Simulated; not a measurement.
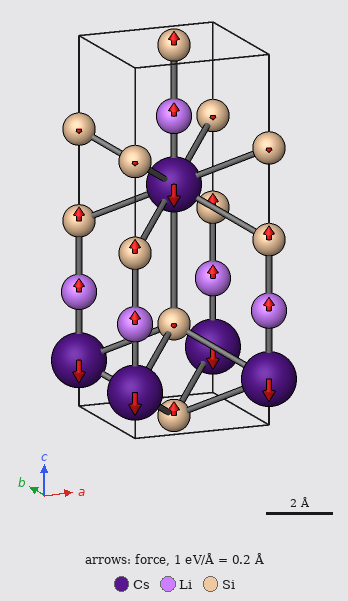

Starting geometry of solid CsLiSi$_{2}$ (a generated structure, set up in I4mm) (coarse preliminary run) with the computed forces as red arrows. The picture is a ball-and-stick view of the conventional cell (2 times the calculation's cell), seen slightly off an axis. Lengths and directions refer to the drawn axes.

The calculation used an electronic-structure code, DFT PBE, scalar-relativistic, plane waves, PAW. (plane-wave cutoff 420 eV; k-point mesh 6 × 6 × 6; occupations gaussian; smearing width 0.1 eV; no spin polarisation; cell and atoms relaxed; force threshold 0.04 eV/Å; at most 70 steps)

### Is this structure relaxed? If not, where do the atoms go?

It isn't relaxed: the largest force vector, on the Cs atom, is 3.72 eV/Å. The atoms end up moving mostly along the starting forces (cosine between the two patterns 0.98). The energy falls by 782 meV per atom in 9 accepted moves (10 points after the start). The largest force component goes from 3.7 to 0.011 eV/Å. The pressure goes from 3.02 to 0.08 GPa. The SCF was repeated once at an unchanged geometry on a basis and grid sized afresh for the cell, which shifted the energy by 2.8 meV per atom at most. The Cs atom moves most relative to the cell: 0.98 Å along −c. By element the largest moves are Cs 0.98 Å, Si 0.71 Å, Li 0.39 Å. The volume changes by +35.0 %, with a = b 4.430 → 5.078 Å (+14.6 %), c 11.651 → 11.972 Å (+2.8 %). Some distances before and after: Cs–Li 2.149 → 3.572 Å, Cs–Si 3.448 → 4.284 Å, Si–Si 2.884 → 2.134 Å, Cs–Si 4.383 → 3.649 Å. New near contacts form: Si–Si (2.88 → 2.13 Å). Bond angles that change, for instance: Cs–Si–Cs 130.6° → 173.5°, Cs–Si–Li 114.7° → 86.8°, Cs–Si–Cs 130.6° → 113.9°. The space group stays I4mm (No. 107).

The PBE cell relaxation behind this (4 atoms in its input) needed 59 s of wall time on one thread of Arm Neoverse V2, with a peak memory of 0.38 GiB. Launch command: `dft run input.yaml --threads 1 --pin off --max-ram 2560MiB --backend cpu --events-out ev --progress --plain --runs-dir out`. The host was shared, and the program was a development build.
